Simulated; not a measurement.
# SiC: electron bands

A single layer of SiC with a hexagonal cell, flat; a = 3.067 Å in the plane. The bands below were calculated with the LDA functional (a plane-wave cutoff of 420 eV and 9 × 9 × 1 k-points). Dots are the computed points. Zero is the top of the valence band.

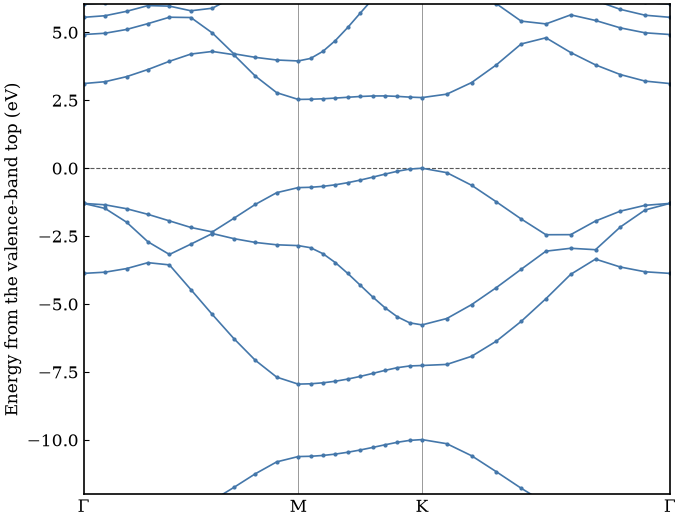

**Where on the path does the valence band peak?** At K.

**Where does the lowest empty state lie?** At M.

**Is the gap on this path direct, and how large is it?** Indirect, 2.53 eV; the smallest vertical gap is 2.60 eV.

Gaps from LDA tend to fall short of measured ones, often by a third or more.

Measured cost: 1.7 s on 4 threads of Intel Xeon 6975P-C (Granite Rapids), shared host (SCF and bands, LDA, SiC, 2 atoms, k-mesh 9×9×1, cutoff 420 eV).
